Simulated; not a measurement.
# Phonon sideband, S = 36.4

A model of a colour centre with displaced harmonic modes; the modes are chosen for illustration and stand for no material. The left panel shows two vibrations and how strongly an electronic transition excites each, the right one the spectrum that follows at 4 K. The transition without any vibration lies at 4.802 eV (dashed).

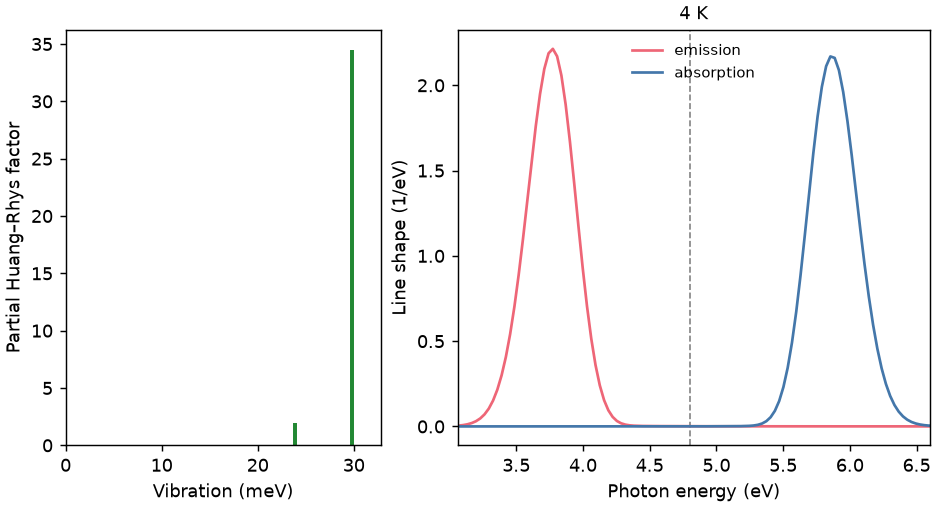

The Huang–Rhys factors add up to 36.42, the mean number of quanta that the transition leaves behind at low temperature. The mode at 29.8 meV carries the largest part of the relaxation energy, which is 1.07 eV in all. At absolute zero the zero-phonon line has a share exp(−36.42) = 1.5 × 10⁻¹⁶ of the line shape, before the factor of the photon energy that emission and absorption add, so the spectrum is all sideband. Emission peaks at 3.774 eV and absorption at 5.854 eV, on either side of the zero-phonon line.

Unless a measurement is named, the values are calculated.

The run (sum-sidebands (post-processing)) took 0.54 s on 1 thread of Arm Neoverse N1, shared host.
